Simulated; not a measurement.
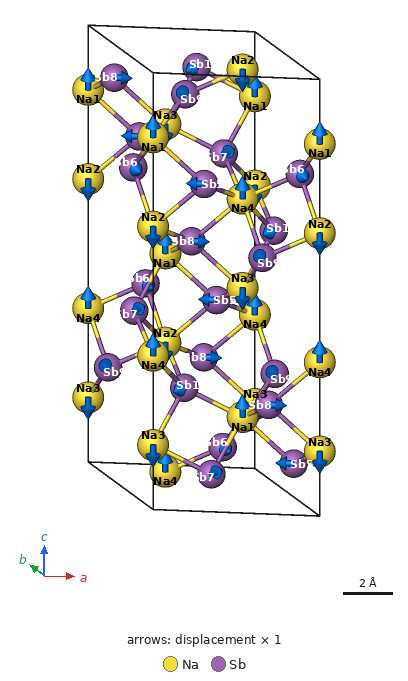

A relaxation of solid Na$_{2}$Sb$_{3}$ (built on the corundum_167 type) (coarse preliminary run). The starting structure is drawn; blue arrows show the displacements (the part carried along by the change of the cell is left out), at their true length.

The picture is a ball-and-stick view of the conventional cell (3 times the calculation's cell), seen slightly off an axis. Lengths and directions refer to the drawn axes.

Case: corundum type (R-3c, No. 167).

Method: DFT PBE, scalar-relativistic, plane waves, PAW. Settings: plane-wave cutoff 420 eV; k-point mesh 3 × 3 × 3; occupations gaussian; smearing width 0.1 eV; no spin polarisation; cell and atoms relaxed; force threshold 0.04 eV/Å; at most 70 steps.

What did the optimiser do to the structure, and how much energy did it gain?

The largest moves relative to the cell, 0.98 Å, are those of Na1, Na2, Na3 and Na4. Na1 goes along +c. Largest moves by element: Na 0.98 Å, Sb 0.76 Å. Cell: a = b 6.861 → 7.975 Å (+16.2 %), c 18.733 → 18.072 Å (−3.5 %). Volume +30.4 %. Among the contacts that change: Na1–Na3 5.538 → 3.388 Å, Sb5–Sb6 3.639 → 2.906 Å, Na1–Sb10 2.674 → 3.267 Å, Na1–Sb5 2.842 → 3.285 Å. New near contacts form: Na1–Na3 (5.54 → 3.39 Å), Na2–Na4 (5.54 → 3.39 Å). Among the angles between lasting bonds that change: Sb5–Na3–Sb9 164.2° → 122.8°, Na3–Sb10–Na4 84.7° → 118.6°, Na1–Sb10–Na2 120.4° → 90.0°. The space group stays R-3c (No. 167). After 13 accepted moves (16 points after the start) the energy has fallen by 696 meV per atom. The largest force component goes from 0.36 to 0.0099 eV/Å. The pressure goes from 10.23 to 0.03 GPa. The line search rejected the trial step at point 7 of the run, counted from 0. At 2 points the geometry stayed and the basis and grid were re-selected for the new cell (energy shift of 7.9 meV per atom at most each time). Cost: 5.8 min on 1 thread of Arm Neoverse N1, with other jobs on the host, peak memory 0.59 GiB.
